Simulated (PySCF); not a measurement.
## Electronic structure of TiO (triplet) in real space

```xyz
2

Ti    0.0000    0.0000   -0.4005
O     0.0000    0.0000    1.2005
```

All numbers below come from PBE0/def2-TZVPPD, non-relativistic Hamiltonian with scalar-relativistic core potentials where named, at a bond length of 1.601 Å in PySCF.

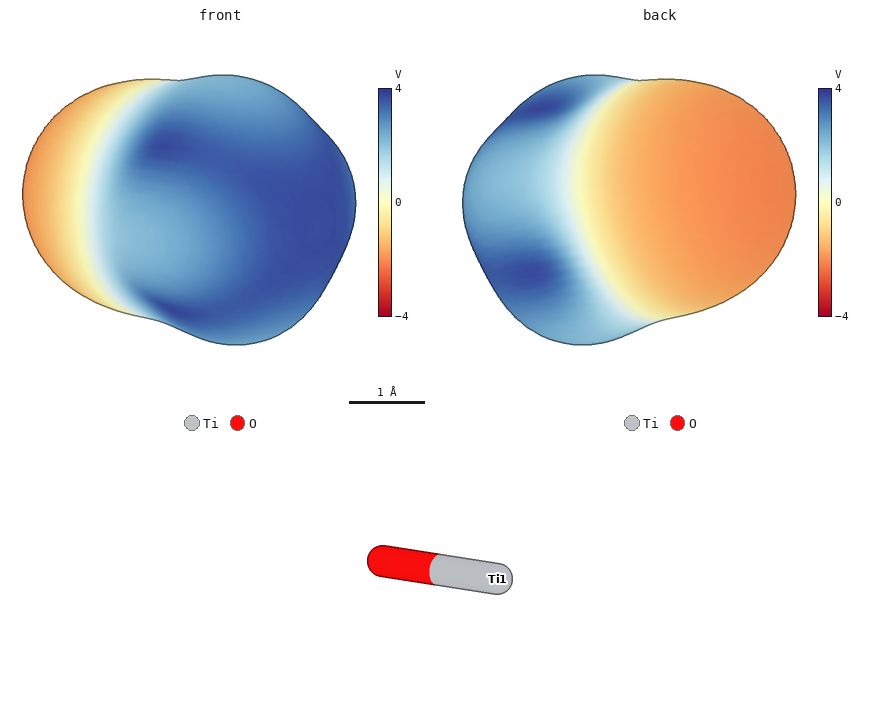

Figure 1. The electrostatic potential painted on the density surface at 0.004 e/bohr³, seen from the front and from behind; the colour scale runs from red (negative) to blue (positive). The bare structure is drawn below in the same view.

Where is the surface potential most negative and most positive?

Answer. The most negative region (about −2.1 V) lies over O2, the most positive (about +3.7 V) over Ti1. O2 is a likely acceptor of a hydrogen bond.

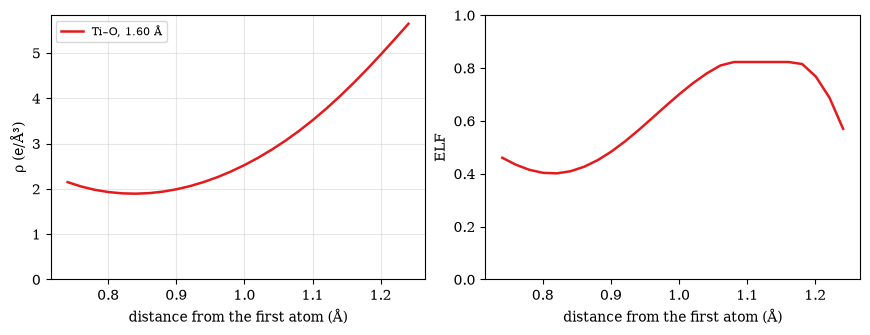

Figure 2. Total electron density and electron localisation function along straight lines between neighbouring atoms. The curves leave out the atomic cores.

What can be read from the curves?

Answer. Ti–O (1.60 Å): the density is about 1.9 e/Å³ at the midpoint; the ELF peaks at about 0.80 in the valence shell of O, 0.5 Å from its nucleus, and drops to about 0.40 between the two atoms.
